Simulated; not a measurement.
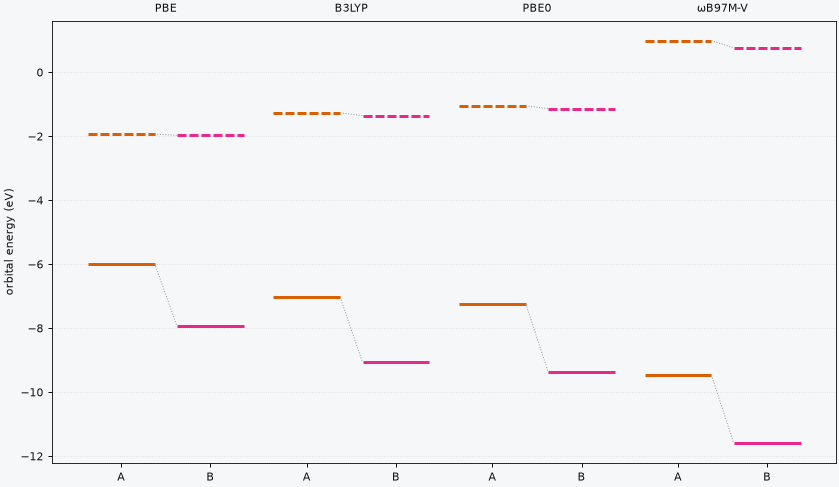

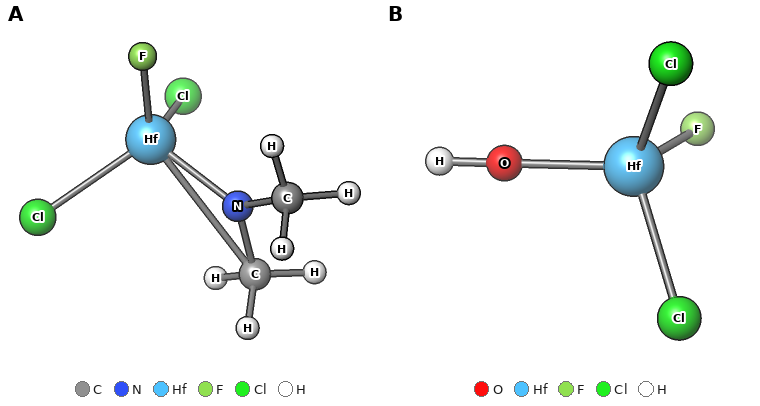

One change: A, C₂H₆Cl₂FHfN (SMILES C[N](C)[Hf]([F])([Cl])[Cl]), becomes B, HfHOCl₂F (SMILES [OH][Hf]([F])([Cl])[Cl]). C₂H₆N (bound through N) on Hf is replaced by OH. HOMO (solid) and LUMO (dashed) computed in def2-TZVPP at PBE0-D4/def2-TZVP geometries, both minima by their frequencies, gas phase. Empty levels above zero depend strongly on the basis.

### What does the change do to HOMO and LUMO?

PBE: the HOMO falls by 1.95 eV, the LUMO falls by 0.04 eV, and the separation goes from 4.05 to 5.96 eV. B3LYP: the HOMO falls by 2.03 eV, the LUMO falls by 0.09 eV, and the separation goes from 5.77 to 7.71 eV. PBE0: the HOMO falls by 2.11 eV, the LUMO falls by 0.09 eV, and the separation goes from 6.20 to 8.22 eV. ωB97M-V: the HOMO falls by 2.12 eV, the LUMO falls by 0.22 eV, and the separation goes from 10.46 to 12.36 eV.

### Do the functionals agree on the effect?

They agree on the direction for both levels; the HOMO shift lies between −2.12 and −1.95 eV and the LUMO shift between −0.22 and −0.04 eV, while the separations themselves differ by up to 6.4 eV between functionals.

Note: core potentials past krypton; spin-orbit coupling is left out, and with Hf it can shift these values; one conformer of each flexible molecule.
